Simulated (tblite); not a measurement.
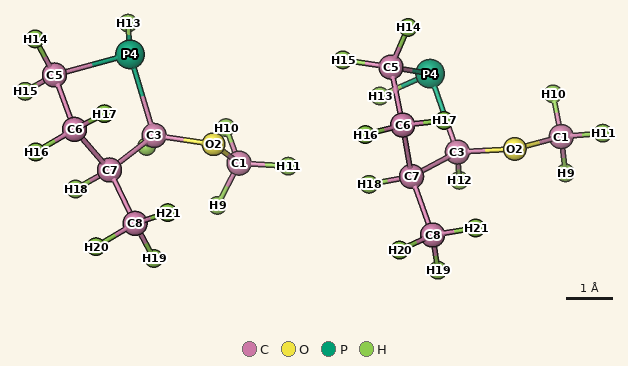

Two geometries of C6H13OP, drawn at one scale. One is the start of a relaxation, the other its converged end. Style: ball-and-stick. Shown at a tilt.

These are results of tblite 0.8.0, GFN2-xTB geometry optimisation, gas phase, not measurements. 

### Which of the two is the end point?

The right one is the relaxed one. H13 moves most after the best rigid fit: 2.16 Å. Largest moves by element: H 2.16 Å, P 1.08 Å, C 0.72 Å, O 0.30 Å. Near-neighbour distances that change, for instance: O2–C3 1.356 → 1.408 Å, C3–C7 1.484 → 1.533 Å, C6–C7 1.495 → 1.528 Å, C7–H18 1.125 → 1.097 Å. Among the angles between lasting bonds that change: C3–P4–H13 111.8° → 92.5°, C5–P4–H13 114.6° → 95.8°, P4–C5–C6 97.3° → 108.4°. Among other motions, torsion angles change about O2–C3 by about 45°. Over 152 geometry steps the energy falls by 131.5 kJ/mol. The run took 0.91 s on 1 thread of Arm Neoverse V2 (shared host).
